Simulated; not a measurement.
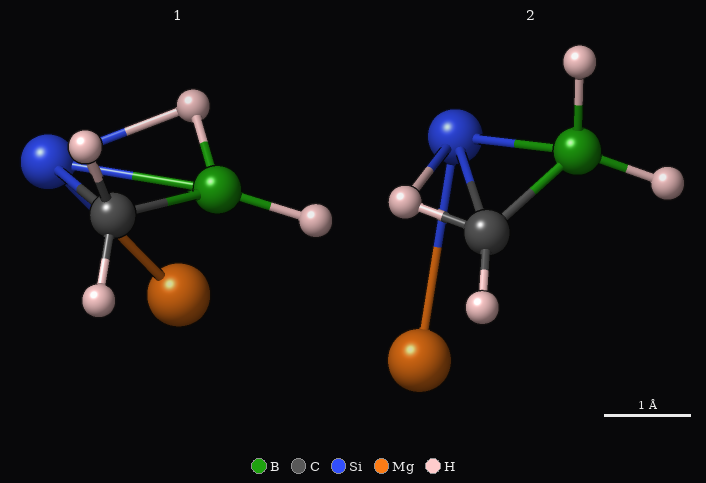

Two geometries of CH₄BMgSi (charge +1), drawn at one scale. One is the start of a relaxation, the other its converged end. A ball-and-stick model, seen from a free direction.

Level of theory: RKS PBE-D4/def2-SVP. Set-up: force threshold 0.03 eV/Å; at most 250 steps.

**Which of the two is the end point?**

Structure 1 is the relaxed one. The largest move after the best rigid fit is that of the Mg atom, 1.73 Å. Largest moves by element: Mg 1.73 Å, H 1.53 Å, Si 0.81 Å, B 0.46 Å, C 0.44 Å. Near-neighbour distances that change, for instance: H–Si 1.796 → 2.442 Å, H–Si 2.449 → 1.820 Å, B–Si 1.926 → 2.177 Å, C–Si 2.148 → 1.959 Å. Among the angles between lasting bonds that change: Si–B–H 102.6° → 56.5°, Si–C–H 56.5° → 101.7°, B–Si–Mg 97.4° → 68.5°. After 34 accepted moves (35 points after the start) the energy has fallen by 2.514 eV. Largest force component: 3.2 eV/Å at the start, 0.017 eV/Å at the end. The line search rejected the trial step at point 33 of the run, counted from 0. Cost: 66 s on 2 threads of Intel Xeon Platinum 8259CL @ 2.50GHz, on a shared host.
